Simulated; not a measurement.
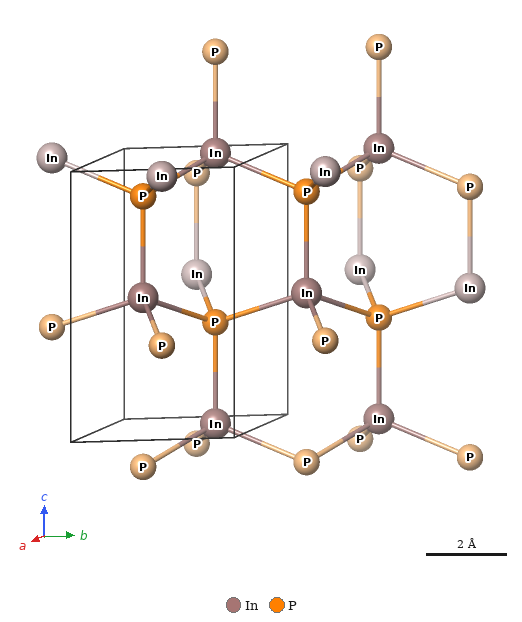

The structure (ball-and-stick view of the cell of the calculation, repeated 1 × 2 × 1, seen slightly off an axis; neighbours outside the cell are drawn fainter). Near neighbours in the crystal (not all of them lie inside the picture): In has 4 P at 2.56 Å; P has 4 In at 2.56 Å.

# InP: single-point calculation

- system: InP (4 atoms in the cell)
- method: DFT, PBE, plane waves, PAW, no spin polarisation

The structure was built on a prototype by a generator. The geometry comes from this level: r2SCAN. It belongs to a series of runs on one base structure; here: drawn settings.

What the program printed
```
Engine: dft, aarch64-unknown-linux-gnu
Pseudopotentials: kind: paw
Pseudopotential: In, paw, valence charge 13, recommended cutoff 420 eV (normal), In.paw
Pseudopotential: P, paw, valence charge 5, recommended cutoff 420 eV (normal), P.paw
Functional definition: PBE
  parameter kappa = 0.804
  parameter beta = 0.06672455060314922
  exchange = pbe_x(kappa = kappa, mu = beta*pi^2/3)
  correlation = pbe_c(beta = beta)
Crystal: 4 atoms, lattice volume = 103.091 Å³
Basis set: ecut = 420 eV, 1985 PW (Γ)
Bands: 22, of which v1, the nominal top of the filled ones, is band 18 counted from 1 (17 counted from 0)
Symmetry: 12 space group operations
Space group: P63mc (ITA 186), of the structure as read, at distance tolerance 4.7e-5 Å
k-points: 21 of 144 (time reversal used)
Non-local potential: In, projectors of the file, l = 0: 2, l = 1: 2, l = 2: 2, l = 3: 2
Non-local potential: P, projectors of the file, l = 0: 2, l = 1: 2, l = 2: 2
PAW form: soft (Blöchl's): semilocal exchange-correlation on the pseudo side does not see the compensation charge
PAW one-centre angular grid: In, 590 points (default); XC on 64 Gauss nodes
PAW one-centre angular grid: P, 110 points (default); XC on 64 Gauss nodes
Initial density: superposition of atomic densities (neutral atoms: chi_scale 0, normalization atom), corrected by the library's trained network
Initial wavefunctions: pseudopotential atomic-orbital guess
Functional: x = pbe(κ = 0.804, μ = 0.2195149727645171), c = pbe(β = 0.06672455060314922)
SCF iter   1: F=—  HF=-12707.975190 eV  |F-HF|=—  |Δ(HF+E_count)|=         —  Δρ=1.75e-3  dr2=6.48e-3  ethr=1.77e-3  ⟨swp⟩=5.2  Hψ=2033  notcnv=0  defer=39
preconditioner: auto → Resta (q_TF=auto, 2.289 Å⁻¹)  ε∞=3.8  [insulator: Δε(μ)=0.631 eV  Ē_g=13.227 eV  n_scr=22 (ndim 8)  ℏωp=21.9 eV  f_vac=0.034  ε∞_Penn≈3.8]
SCF iter   2: F=—  HF=-12707.969214 eV  |F-HF|=—  |Δ(HF+E_count)|=   5.98e-3  Δρ=8.79e-4  dr2=9.77e-4  ethr=1.80e-5  ⟨swp⟩=2.8  Hψ=1078  notcnv=0  defer=40
SCF iter   3: F=—  HF=-12707.969064 eV  |F-HF|=—  |Δ(HF+E_count)|=   1.50e-4  Δρ=2.80e-4  dr2=1.54e-4  ethr=2.71e-6  ⟨swp⟩=3.0  Hψ=888  notcnv=0  defer=39
SCF iter   4: F=—  HF=-12707.969115 eV  |F-HF|=—  |Δ(HF+E_count)|=   5.03e-5  Δρ=1.27e-4  dr2=2.19e-5  ethr=4.27e-7  ⟨swp⟩=2.0  Hψ=596  notcnv=0  defer=39
SCF iter   5: F=—  HF=-12707.969138 eV  |F-HF|=—  |Δ(HF+E_count)|=   2.33e-5  Δρ=2.40e-5  dr2=6.42e-7  ethr=6.09e-8  ⟨swp⟩=3.0  Hψ=965  notcnv=0  defer=35
SCF iter   6: F=—  HF=-12707.969140 eV  |F-HF|=—  |Δ(HF+E_count)|=   2.26e-6  Δρ=4.14e-6  dr2=2.56e-8  ethr=1.78e-9  ⟨swp⟩=2.0  Hψ=841  notcnv=0  defer=35
SCF iter   7: F=—  HF=-12707.969140 eV  |F-HF|=—  |Δ(HF+E_count)|=   9.39e-8  Δρ=1.01e-6  dr2=1.41e-9  ethr=7.10e-11  ⟨swp⟩=2.5  Hψ=824  notcnv=0  defer=35
SCF iter   8: F=—  HF=-12707.969140 eV  |F-HF|=—  |Δ(HF+E_count)|=   3.22e-9  Δρ=3.17e-7  dr2=8.55e-11  ethr=3.92e-12  ⟨swp⟩=3.0  Hψ=777  notcnv=0  defer=35
SCF iter   9: F=-12707.969140 eV  HF=-12707.969140 eV  |F-HF|=5.46e-12  |Δ(HF+E_count)|=  2.73e-11  Δρ=6.47e-8  dr2=3.41e-12  ethr=1.00e-12  ⟨swp⟩=8.2  Hψ=2281  notcnv=0
SCF 1 converged in 9 iterations: F = -12707.969140 eV  dr2 = 3.41e-12
  greatest PAW one-centre occupation: 0.981 electrons in one spin orbital (limit 2), on the In atom at site 1 (counted from 0), in its partial waves of l = 2
```

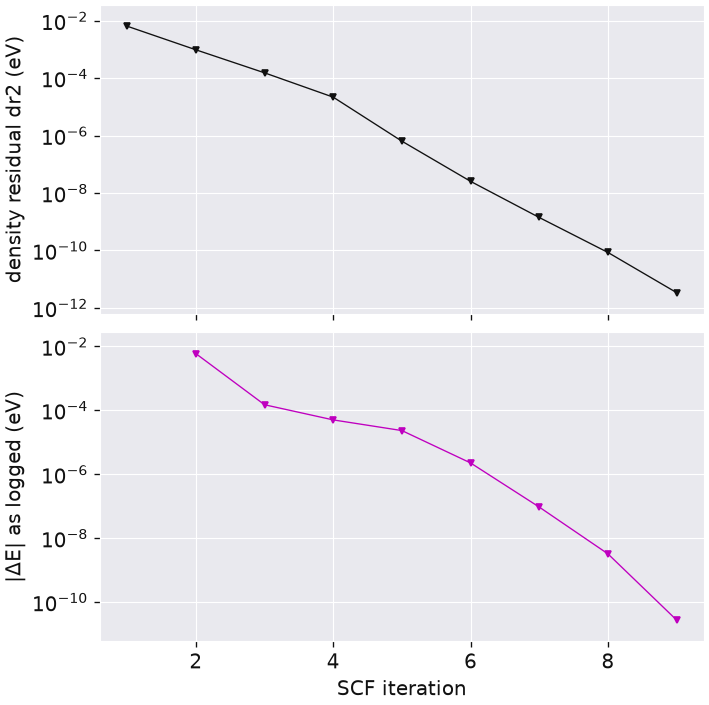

Convergence of the self-consistent field: density residual dr2 and size of the energy change against the SCF iteration. The residual falls at every step.

```
NSCF: frozen V_eff on 21 k-points
SCF converged after 9 iterations
Free energy (F): -12707.969140 eV
Harris-Foulkes:  -12707.969140 eV  (|F-HF|=5.46e-12)
Internal energy: -12707.969140 eV  (E = F + TS)
E sigma→0 (E₀):  -12707.969140 eV
Fermi energy:    6.745331 eV
--- Per-component energies (eV) ---
  E_band       = -112.910318
  E_kinetic    = 626.157427
  E_local      = -2830.149066  (includes V_loc(G=0)·N_el)
  E_nonlocal   = 802.842632
  E_hartree    = 1116.076266
  E_xc         = -552.710232
  E_vxc        = -319.092378  (∫ρ·V_xc dr)
  E_paw        = -9450.495488  (= ΣΔE_a)
  E_vpaw       = -624.821576  (= ΣTr[D̂ρ^β])
  E_aug_tail   = 0.000058  (compensation charges beyond the density's cutoff)
  E_ewald      = -2419.690738
  E_smearing   = -0.000000  (= −TS)
  E_closure    = -0.000000  (closes the sum)
  Σ components = -12707.969140   (vs F -12707.969140, Δ=0.00e0)
--- Band table (eV; the first three rows and the last of 21) ---
  k-point 0: bands = ["-7.5542", "-7.4442", "-7.4374", "-7.4374", "-7.4165", "-7.4165", "-7.3189", "-7.3189", "-7.2874", "-7.2874", "-4.6639", "-3.0093", "1.0876", "5.7452", "5.7452", "6.6393", "6.7453", "6.7453", "7.3903", "7.9407", "10.6988", "10.6988"]
  k-point 1: bands = ["-7.5385", "-7.4607", "-7.4351", "-7.4351", "-7.4203", "-7.4203", "-7.3136", "-7.3136", "-7.2914", "-7.2914", "-4.4932", "-3.3726", "1.7582", "5.1163", "5.8694", "5.8694", "6.5703", "6.5703", "8.0999", "8.4823", "10.8546", "10.8546"]
  k-point 2: bands = ["-7.4999", "-7.4999", "-7.4284", "-7.4284", "-7.4284", "-7.4284", "-7.3018", "-7.3018", "-7.3018", "-7.3018", "-4.0142", "-4.0142", "3.2859", "3.2859", "6.1954", "6.1954", "6.1954", "6.1954", "8.5058", "8.5058", "11.2878", "11.2878"]
  k-point 20: bands = ["-7.5754", "-7.5754", "-7.3867", "-7.3867", "-7.3812", "-7.3812", "-7.3079", "-7.3079", "-7.3044", "-7.3044", "-2.5035", "-2.5035", "1.1462", "1.1462", "3.5866", "3.5866", "5.3243", "5.3243", "9.2602", "9.2602", "11.4123", "11.4123"]
```

This output came from the following input.

Input
```yaml
crystal:
  lattice:
    - [4.170258594, 0.0, 0.0]
    - [-2.085129297, 3.6115498827, 0.0]
    - [0.0, 0.0, 6.8448796729]
  atoms:
    - { symbol: In, position: [0.3333333333, 0.6666666667, 0.0002475794] }
    - { symbol: In, position: [0.6666666667, 0.3333333333, 0.5002475794] }
    - { symbol: P, position: [0.3333333333, 0.6666666667, 0.3747524206] }
    - { symbol: P, position: [0.6666666667, 0.3333333333, 0.8747524206] }
kpoints:
  mp_grid: { grid: [6, 6, 4] }
hamiltonian:
  xc: pbe
scf:
  occupations: { method: fixed }
output:
  optics:
    e_range: [0, 10]
    de: 0.1
    sigma: 0.03
    scissors: 1.5
    scheme: fermi_dirac
    bands: auto
    kdotp_interpolation: "off"
```

Launch command:
```bash
dft run input.yaml --threads 4 --pin off --max-ram 3686MiB --backend cpu --events-out ev --progress --plain --runs-dir out
```

Key numbers

| quantity | value |
| --- | --- |
| outcome | converged |
| space group (tolerance 0.01 Å) | P6₃mc (186) |
| electrons treated | 36 |
| free energy | −12707.9691 eV |
| Fermi energy | 6.745 eV |
| gap on the k-point mesh | 0.64 eV |
| hardware | 4 threads of Arm Neoverse N1, 54 GiB of memory available, shared host |
| wall time | 20 s (CPU time 73 s) |
| peak memory | 0.55 GiB |

Settings chosen away from the usual ones: drawn settings.
